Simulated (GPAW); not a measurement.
# Screening of a field by Hf2CS2 MXene monolayer

How does Hf2CS2 MXene monolayer screen a perpendicular field?

Program: GPAW 26.7.0. Level of theory: GPAW, PAW setups; layer in a repeated cell with vacuum, relaxation of atoms and in-plane cell, in the first sound run; inputs show where later runs differ. Results are calculated unless marked as measured.

**1. Set-up**

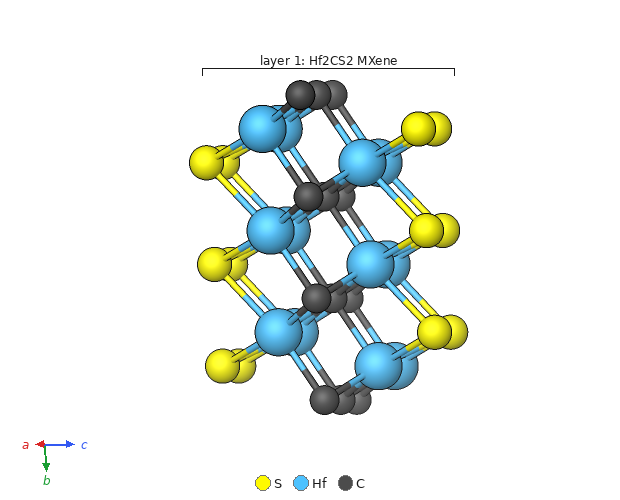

The cell as given, from the side, with the c axis across the page (sulfur yellow, hafnium blue, carbon dark grey). 2×3×1 cells are drawn. Some periodic images of atoms are drawn too.

The cell holds 5 atoms: 2 S, 2 Hf and 1 C. Its edges and angles: a = 3.289 Å, b = 3.289 Å, c = 22.220 Å, α = 90.0°, β = 90.0°, γ = 120.0°. Vacuum lies along c.

**2. Relaxing the atoms**

Forces are removed first; all later runs use this geometry.

Contents of run.py:

```python
import json
import numpy as np
from ase import Atoms
from ase.filters import FrechetCellFilter
from ase.optimize import BFGS
from gpaw import GPAW, PW

slab = Atoms(
    ['S', 'Hf', 'C', 'Hf', 'S'],
    positions=[
        [-0.00000, 1.89891, 8.00000],
        [1.64450, 0.94945, 9.81240],
        [0.00000, 0.00000, 11.11015],
        [-0.00000, 1.89891, 12.40790],
        [1.64450, 0.94945, 14.22030]],
    cell=[[3.289, 0.0, 0.0], [-1.6445, 2.84836, 0.0], [0.0, 0.0, 22.2203]],
    pbc=[True, True, True])

slab.calc = GPAW(mode=PW(600), xc='PBE', kpts={'size': (12, 12, 1), 'gamma': True},
                 occupations={'name': 'fermi-dirac', 'width': 0.05}, nbands='160%',
                 convergence={'density': 1e-05}, maxiter=200,
                 symmetry={'tolerance': 1e-3}, txt='slab.txt')
result = {}
# The in-plane cell is free; stress needs a cell that repeats along all three vectors
path = []
opt = BFGS(FrechetCellFilter(slab, mask=[1, 1, 0, 0, 0, 1]), maxstep=0.2)
opt.attach(lambda: path.append((slab.get_potential_energy(), slab.positions.tolist(), slab.get_forces().tolist())))
result['relaxed'] = bool(opt.run(fmax=0.02, steps=45))
result['path'] = path
result['cell'] = slab.cell.tolist()
print('in-plane lattice', slab.cell.cellpar().round(4)[[0, 1, 5]])
energy = slab.get_potential_energy()
fermi = slab.calc.get_fermi_level()
v = slab.calc.get_electrostatic_potential().mean((0, 1)) - fermi
n = slab.calc.get_pseudo_density().mean((0, 1))
L = slab.cell[2, 2]
z = np.arange(len(v)) * L / len(v)
low, high = slab.positions[:, 2].min(), slab.positions[:, 2].max()
below, above = np.interp([low - 5.8, high + 5.8], z, v)
slopes = [np.interp(x, z, np.gradient(v, z)) for x in (low - 5.8, high + 5.8)]
eps = np.array([[slab.calc.get_eigenvalues(k, s) for k in range(len(slab.calc.get_ibz_k_points()))]
                for s in range(slab.calc.get_number_of_spins())]) - fermi
top, bottom = eps[eps < 0].max(), eps[eps > 0].min()
dipole = slab.get_dipole_moment()[2]
print(f'energy {energy:.4f} eV, Fermi level {fermi:.4f} eV, dipole {dipole:.5f} e A')
print(f'potential 5.8 A off the faces, from the Fermi level: lower {below:.4f} eV, upper {above:.4f} eV')
print(f'slope of the potential there: lower {slopes[0]:.5f}, upper {slopes[1]:.5f} eV/A')
print(f'nearest levels on the mesh: {top:.4f} and {bottom:.4f} eV')
print('magnetic moment', round(slab.get_magnetic_moment(), 3))
result.update(energy=energy, fermi=fermi, dipole=dipole, below=below, above=above, slopes=slopes, edges=[top, bottom],
              z=z.tolist(), v=v.tolist(), n=n.tolist(), positions=slab.positions.tolist(),
              forces=slab.get_forces(apply_constraint=False).tolist(), moments=slab.get_magnetic_moments().tolist())
json.dump(result, open('result.json', 'w'))
```

On the command line:

```bash
$ OMP_NUM_THREADS=1 OPENBLAS_NUM_THREADS=1 python run.py
```

The log of the run:

```text
Step          Energy          fmax
BFGS:    0      -37.902075        2.053551
BFGS:    1      -38.094435        1.385259
BFGS:    2      -38.307866        1.228429
BFGS:    3      -38.355316        0.814918
BFGS:    4      -38.454672        0.543569
BFGS:    5      -38.529280        0.526220
BFGS:    6      -38.552823        0.299276
BFGS:    7      -38.557020        0.153023
BFGS:    8      -38.558844        0.125790
BFGS:    9      -38.560730        0.129399
BFGS:   10      -38.561517        0.059205
BFGS:   11      -38.561642        0.009056
in-plane lattice [  3.4417   3.4417 120.    ]
energy -38.5591 eV, Fermi level -0.9318 eV, dipole -0.00018 e A
potential 5.8 A off the faces, from the Fermi level: lower 6.2098 eV, upper 6.2098 eV
slope of the potential there: lower 0.00004, upper -0.00004 eV/A
nearest levels on the mesh: -0.0637 and 0.1283 eV
magnetic moment 0.0
```

Elapsed: 18 min, on 1 thread of Arm Neoverse V1, shared host; peak memory 0.59 GiB.

Numbers from this step:

```yaml
dipole_along_the_normal: -1.77e-4 e·Å
levels_nearest_the_fermi_level_on_the_mesh: -0.06371, 0.1283 eV from the Fermi level
```

The electrostatic potential energy of an electron (without an applied field's), less the Fermi level, planar mean oscillates, so the rows of the table below give means over windows of 1.76 Å about each position, cut where the curve ends. Its maxima inside the range that stand out by 2 % of the span (Å: eV): 8.9: -5.11, 10.7: -5.19, 11.6: -5.19, 13.3: -5.11. Its minima: 8.3: -14.8, 9.8: -19.0, 11.1: -8.98, 12.4: -19.0, 13.9: -14.8.

The electrostatic potential energy of an electron (without an applied field's), less the Fermi level, planar mean by z; means over each step:

| z (Å) | electrostatic potential energy of an electron (without an applied field's), less the Fermi level, planar mean (eV) |
| --- | --- |
| 0.88 | 6.21 |
| 2.64 | 6.21 |
| 4.40 | 6.21 |
| 6.16 | 6.04 |
| 7.92 | -4.93 |
| 9.68 | -11.8 |
| 11.44 | -8.51 |
| 13.20 | -11.5 |
| 14.96 | 1.32 |
| 16.72 | 6.19 |
| 18.48 | 6.21 |
| 20.24 | 6.21 |
| 22.00 | 6.21 |

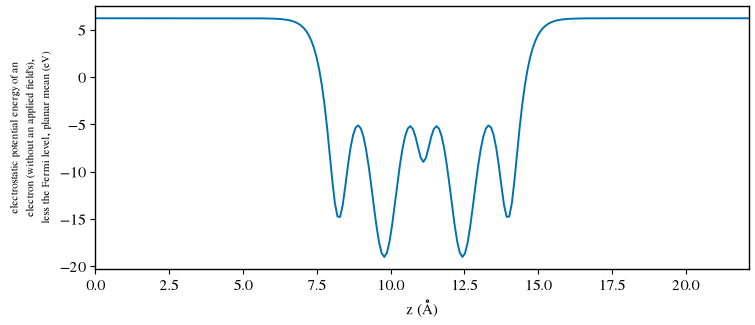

Electrostatic potential energy of an electron (without an applied field's), less the Fermi level, planar mean against z.

Pseudo valence density, planar mean against z:

| z (Å) | pseudo valence density, planar mean (e/Å³) |
| --- | --- |
| 4 | 3.7e-6 |
| 6 | 0.00196 |
| 8 | 0.363 |
| 10 | 0.867 |
| 12 | 0.613 |
| 14 | 0.362 |
| 16 | 0.00412 |
| 18 | 7.3e-6 |

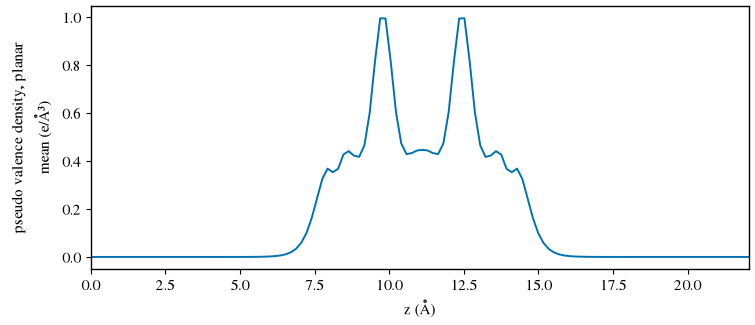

Pseudo valence density, planar mean against z.

The relaxation lowered the energy of the cell by 0.666 eV (energies extrapolated to zero smearing; the optimiser's log prints free energies). The largest force left on a free atom is 0.0091 eV/Å.

**3. Plane waves, PBE**

The work function is the vacuum plateau of the electrostatic potential less the Fermi level; a dipole layer lets the two faces have plateaus of their own.

This step: GPAW, PAW setups; slab in vacuum (GPAW 26.7.0).

The cell differs from the one that the last finished run ended in (c 22.220 → 21.760 Å).

Edit run.py of step 2 so:

```diff
@@ -3,4 +3,2 @@
 from ase import Atoms
-from ase.filters import FrechetCellFilter
-from ase.optimize import BFGS
 from gpaw import GPAW, PW
@@ -10,23 +8,16 @@
     positions=[
-        [-0.00000, 1.89891, 8.00000],
-        [1.64450, 0.94945, 9.81240],
-        [0.00000, 0.00000, 11.11015],
-        [-0.00000, 1.89891, 12.40790],
-        [1.64450, 0.94945, 14.22030]],
-    cell=[[3.289, 0.0, 0.0], [-1.6445, 2.84836, 0.0], [0.0, 0.0, 22.2203]],
-    pbc=[True, True, True])
+        [0.00000, 1.98705, 8.00000],
+        [1.72084, 0.99352, 9.55482],
+        [-0.00000, -0.00000, 10.87979],
+        [0.00000, 1.98705, 12.20476],
+        [1.72084, 0.99352, 13.75958]],
+    cell=[[3.44167, -0.0, 0.0], [-1.72084, 2.98058, 0.0], [0.0, 0.0, 21.7596]],
+    pbc=[True, True, False])
 
-slab.calc = GPAW(mode=PW(600), xc='PBE', kpts={'size': (12, 12, 1), 'gamma': True},
+slab.calc = GPAW(mode=PW(500), xc='PBE', kpts={'size': (12, 12, 1), 'gamma': True},
                  occupations={'name': 'fermi-dirac', 'width': 0.05}, nbands='160%',
                  convergence={'density': 1e-05}, maxiter=200,
+                 poissonsolver={'dipolelayer': 'xy'},
                  symmetry={'tolerance': 1e-3}, txt='slab.txt')
 result = {}
-# The in-plane cell is free; stress needs a cell that repeats along all three vectors
-path = []
-opt = BFGS(FrechetCellFilter(slab, mask=[1, 1, 0, 0, 0, 1]), maxstep=0.2)
-opt.attach(lambda: path.append((slab.get_potential_energy(), slab.positions.tolist(), slab.get_forces().tolist())))
-result['relaxed'] = bool(opt.run(fmax=0.02, steps=45))
-result['path'] = path
-result['cell'] = slab.cell.tolist()
-print('in-plane lattice', slab.cell.cellpar().round(4)[[0, 1, 5]])
 energy = slab.get_potential_energy()
```

The log of the run:

```text
energy -38.5467 eV, Fermi level -0.8205 eV, dipole -0.00049 e A
potential 5.8 A off the faces, from the Fermi level: lower 6.2077 eV, upper 6.2132 eV
slope of the potential there: lower 0.00002, upper -0.00002 eV/A
nearest levels on the mesh: -0.0637 and 0.1282 eV
magnetic moment 0.0
```

It took 1.7 min on 1 thread; peak memory 0.28 GiB.

Numbers from this step:

| Quantity | Value |
| --- | --- |
| dipole along the normal | -4.93e-4 e·Å |
| levels nearest the Fermi level on the mesh | -0.06368, 0.1282 eV from the Fermi level |
| upper work function | 6.213 eV |
| lower work function | 6.208 eV |

The electrostatic potential energy of an electron (without an applied field's), less the Fermi level, planar mean oscillates, so the rows of the table below give means over windows of 1.72 Å about each position, cut where the curve ends. Its maxima inside the range that stand out by 2 % of the span (Å: eV): 8.7: -5.16, 10.4: -5.20, 11.3: -5.19, 13.1: -5.16. Its minima: 8.0: -14.8, 9.5: -19.0, 10.9: -8.98, 12.2: -19.0, 13.8: -14.8.

The electrostatic potential energy of an electron (without an applied field's), less the Fermi level, planar mean by z; means over each step:

| z (Å) | electrostatic potential energy of an electron (without an applied field's), less the Fermi level, planar mean (eV) |
| --- | --- |
| 0.86 | 6.21 |
| 2.58 | 6.21 |
| 4.30 | 6.21 |
| 6.02 | 5.98 |
| 7.74 | -5.35 |
| 9.46 | -11.9 |
| 11.18 | -8.22 |
| 12.90 | -11.5 |
| 14.62 | 0.157 |
| 16.34 | 6.18 |
| 18.06 | 6.21 |
| 19.78 | 6.21 |
| 21.50 | 6.21 |

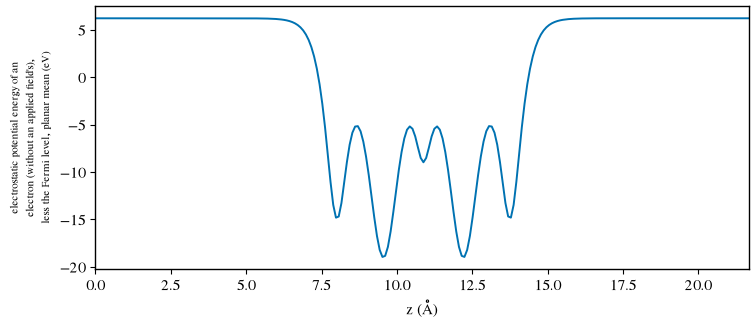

Electrostatic potential energy of an electron (without an applied field's), less the Fermi level, planar mean against z.

Table of pseudo valence density, planar mean by z:

| z (Å) | pseudo valence density, planar mean (e/Å³) |
| --- | --- |
| 4 | 7.4e-6 |
| 5 | 1.7e-4 |
| 6 | 0.00418 |
| 7 | 0.103 |
| 8 | 0.357 |
| 9 | 0.512 |
| 10 | 0.608 |
| 11 | 0.445 |
| 12 | 0.880 |
| 13 | 0.424 |
| 14 | 0.362 |
| 15 | 0.0497 |
| 16 | 0.00194 |
| 17 | 8.1e-5 |

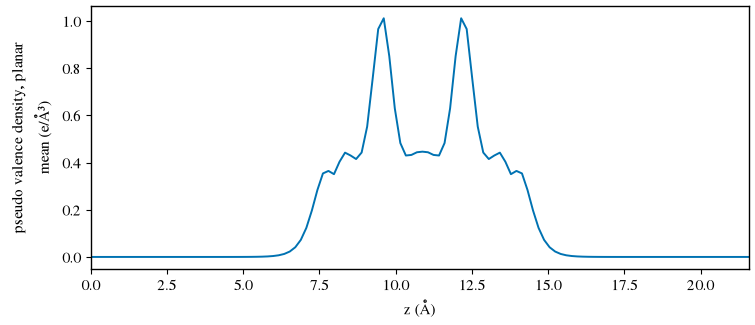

Pseudo valence density, planar mean, plotted against z.

The potential is flat to 2.2e-5 eV/Å where it is read, so the vacuum is wide enough.

**4. In a field**

A uniform field along the normal polarises the slab; the atoms stay fixed, so this is the electronic response alone.

Edit run.py of step 3 so:

```diff
@@ -4,2 +4,3 @@
 from gpaw import GPAW, PW
+from gpaw.external import ConstantElectricField
 
@@ -20,2 +21,3 @@
                  poissonsolver={'dipolelayer': 'xy'},
+                 external=ConstantElectricField(-0.2, [0, 0, 1]),
                  symmetry={'tolerance': 1e-3}, txt='slab.txt')
```

The log of the run:

```text
energy -38.5553 eV, Fermi level -0.8213 eV, dipole -0.08562 e A
potential 5.8 A off the faces, from the Fermi level: lower 5.4570 eV, upper 6.9672 eV
slope of the potential there: lower -0.00033, upper -0.00036 eV/A
nearest levels on the mesh: -0.0636 and 0.1280 eV
magnetic moment 0.0
```

Wall time 6.6 min (1 thread); peak memory 0.6 GiB.

Numbers from this step:

| Item | Value |
| --- | --- |
| dipole along the normal | -0.08562 e·Å |
| levels nearest the Fermi level on the mesh | -0.06363, 0.1280 eV from the Fermi level |
| potential below the slab, the applied field's own ramp left out | 5.457 eV from the Fermi level |
| potential above the slab, the applied field's own ramp left out | 6.967 eV from the Fermi level |

The electrostatic potential energy of an electron (without an applied field's), less the Fermi level, planar mean oscillates, so the rows of the table below give means over windows of 1.72 Å about each position, cut where the curve ends. Its maxima inside the range that stand out by 2 % of the span (Å: eV): 8.7: -5.58, 10.4: -5.28, 11.3: -5.11, 13.1: -4.75, 20.9: 6.97. Its minima: 8.0: -15.4, 9.5: -19.2, 10.9: -8.98, 12.2: -18.7, 13.8: -14.3.

Table of electrostatic potential energy of an electron (without an applied field's), less the Fermi level, planar mean by z; means over each step:

| z (Å) | electrostatic potential energy of an electron (without an applied field's), less the Fermi level, planar mean (eV) |
| --- | --- |
| 0.86 | 5.54 |
| 2.58 | 5.46 |
| 4.30 | 5.46 |
| 6.02 | 5.24 |
| 7.74 | -5.94 |
| 9.46 | -12.2 |
| 11.18 | -8.17 |
| 12.90 | -11.2 |
| 14.62 | 0.829 |
| 16.34 | 6.93 |
| 18.06 | 6.97 |
| 19.78 | 6.97 |
| 21.50 | 6.89 |

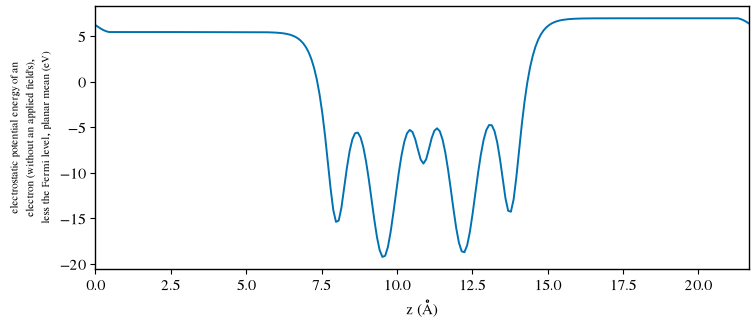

Electrostatic potential energy of an electron (without an applied field's), less the Fermi level, planar mean, plotted against z.

Force by atom:

| atom | x (eV/Å) | y (eV/Å) | z (eV/Å) | size |
| --- | --- | --- | --- | --- |
| S1 | 0.0000 | 0.0000 | 0.0175 | 0.0175 |
| Hf2 | 0.0000 | 0.0000 | -0.0392 | 0.0392 |
| C3 | 0.0000 | 0.0000 | 0.0446 | 0.0447 |
| Hf4 | 0.0000 | 0.0000 | -0.0567 | 0.0567 |
| S5 | 0.0000 | 0.0000 | 0.0339 | 0.0339 |

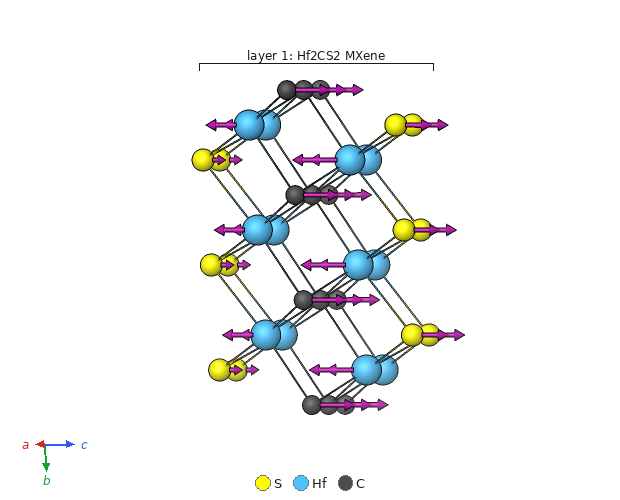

Force as arrows, the longest 0.0567 eV/Å. 2×3×1 cells are drawn. Some periodic images of atoms are drawn too.

The dipole is now -0.0856 e Å, against -4.9e-4 in the run without a field.

**5. In a field**

Edit run.py of step 4 so:

```diff
@@ -21,3 +21,3 @@
                  poissonsolver={'dipolelayer': 'xy'},
-                 external=ConstantElectricField(-0.2, [0, 0, 1]),
+                 external=ConstantElectricField(-0.1, [0, 0, 1]),
                  symmetry={'tolerance': 1e-3}, txt='slab.txt')
```

The log of the run:

```text
energy -38.5489 eV, Fermi level -0.8207 eV, dipole -0.04280 e A
potential 5.8 A off the faces, from the Fermi level: lower 5.8333 eV, upper 6.5884 eV
slope of the potential there: lower -0.00015, upper -0.00019 eV/A
nearest levels on the mesh: -0.0637 and 0.1281 eV
magnetic moment 0.0
```

Run time: 6.6 min. Hardware: 1 thread; peak memory 0.6 GiB.

Numbers from this step:

| Quantity | Value |
| --- | --- |
| dipole along the normal | -0.04280 e·Å |
| levels nearest the Fermi level on the mesh | -0.06366, 0.1281 eV from the Fermi level |
| potential below the slab, the applied field's own ramp left out | 5.833 eV from the Fermi level |
| potential above the slab, the applied field's own ramp left out | 6.588 eV from the Fermi level |

The electrostatic potential energy of an electron (without an applied field's), less the Fermi level, planar mean oscillates, so the rows of the table below give means over windows of 1.72 Å about each position, cut where the curve ends. Its maxima inside the range that stand out by 2 % of the span (Å: eV): 8.7: -5.37, 10.4: -5.24, 11.3: -5.15, 13.1: -4.95. Its minima: 8.0: -15.1, 9.5: -19.1, 10.9: -8.98, 12.2: -18.8, 13.8: -14.5.

Electrostatic potential energy of an electron (without an applied field's), less the Fermi level, planar mean against z; means over each step:

| z (Å) | electrostatic potential energy of an electron (without an applied field's), less the Fermi level, planar mean (eV) |
| --- | --- |
| 0.86 | 5.87 |
| 2.58 | 5.83 |
| 4.30 | 5.83 |
| 6.02 | 5.62 |
| 7.74 | -5.64 |
| 9.46 | -12.1 |
| 11.18 | -8.19 |
| 12.90 | -11.4 |
| 14.62 | 0.491 |
| 16.34 | 6.55 |
| 18.06 | 6.59 |
| 19.78 | 6.59 |
| 21.50 | 6.55 |

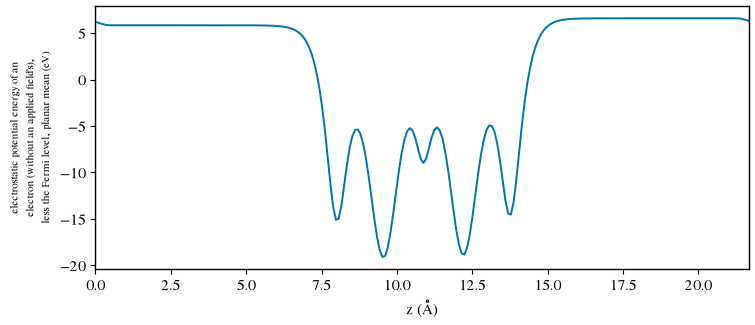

Electrostatic potential energy of an electron (without an applied field's), less the Fermi level, planar mean against z.

The dipole is now -0.0428 e Å, against -4.9e-4 in the run without a field.

**6. Field on**

Edit run.py of step 5 so:

```diff
@@ -21,3 +21,3 @@
                  poissonsolver={'dipolelayer': 'xy'},
-                 external=ConstantElectricField(-0.1, [0, 0, 1]),
+                 external=ConstantElectricField(-0.05, [0, 0, 1]),
                  symmetry={'tolerance': 1e-3}, txt='slab.txt')
```

The log of the run:

```text
energy -38.5473 eV, Fermi level -0.8206 eV, dipole -0.02140 e A
potential 5.8 A off the faces, from the Fermi level: lower 6.0218 eV, upper 6.3993 eV
slope of the potential there: lower -0.00007, upper -0.00011 eV/A
nearest levels on the mesh: -0.0637 and 0.1281 eV
magnetic moment 0.0
```

It took 6.6 min on 1 thread; peak memory 0.6 GiB.

**7. In a field**

Edit run.py of step 6 so:

```diff
@@ -21,3 +21,3 @@
                  poissonsolver={'dipolelayer': 'xy'},
-                 external=ConstantElectricField(-0.05, [0, 0, 1]),
+                 external=ConstantElectricField(0.05, [0, 0, 1]),
                  symmetry={'tolerance': 1e-3}, txt='slab.txt')
```

The log of the run:

```text
energy -38.5473 eV, Fermi level -0.8206 eV, dipole 0.02140 e A
potential 5.8 A off the faces, from the Fermi level: lower 6.3993 eV, upper 6.0218 eV
slope of the potential there: lower 0.00011, upper 0.00007 eV/A
nearest levels on the mesh: -0.0637 and 0.1281 eV
magnetic moment 0.0
```

The job ended after 6.5 min (1 thread; peak memory 0.6 GiB).

The electrostatic potential energy of an electron (without an applied field's), less the Fermi level, planar mean oscillates, so the rows of the table below give means over windows of 1.72 Å about each position, cut where the curve ends. Its maxima inside the range that stand out by 2 % of the span (Å: eV): 8.7: -5.06, 10.4: -5.17, 11.3: -5.22, 13.1: -5.27. Its minima: 8.0: -14.7, 9.5: -18.9, 10.9: -8.98, 12.2: -19.0, 13.8: -15.0.

Electrostatic potential energy of an electron (without an applied field's), less the Fermi level, planar mean against z; means over each step:

| z (Å) | electrostatic potential energy of an electron (without an applied field's), less the Fermi level, planar mean (eV) |
| --- | --- |
| 0.86 | 6.38 |
| 2.58 | 6.40 |
| 4.30 | 6.40 |
| 6.02 | 6.17 |
| 7.74 | -5.20 |
| 9.46 | -11.8 |
| 11.18 | -8.24 |
| 12.90 | -11.6 |
| 14.62 | -0.0147 |
| 16.34 | 5.99 |
| 18.06 | 6.02 |
| 19.78 | 6.02 |
| 21.50 | 6.04 |

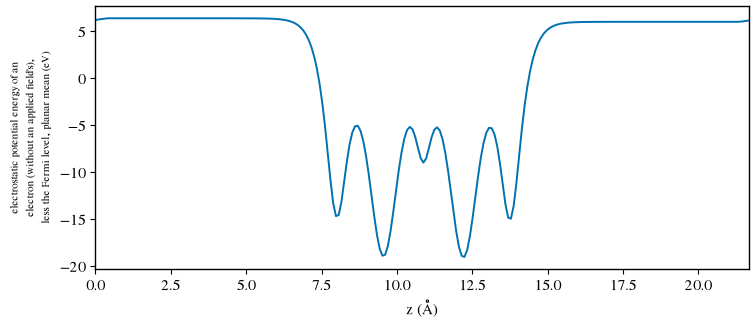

Electrostatic potential energy of an electron (without an applied field's), less the Fermi level, planar mean, plotted against z.

[end of part 1 of 2]

[Logs are printed without paths, hosts, clocks, repeated set-up lines and the standing remarks that a program may print on its own settings, such as how far it seeks lower states.]

[Hosts, paths, dates, database ids (printed as entryN), source tags and the programs' standing remarks are cut or masked in the printed files.]
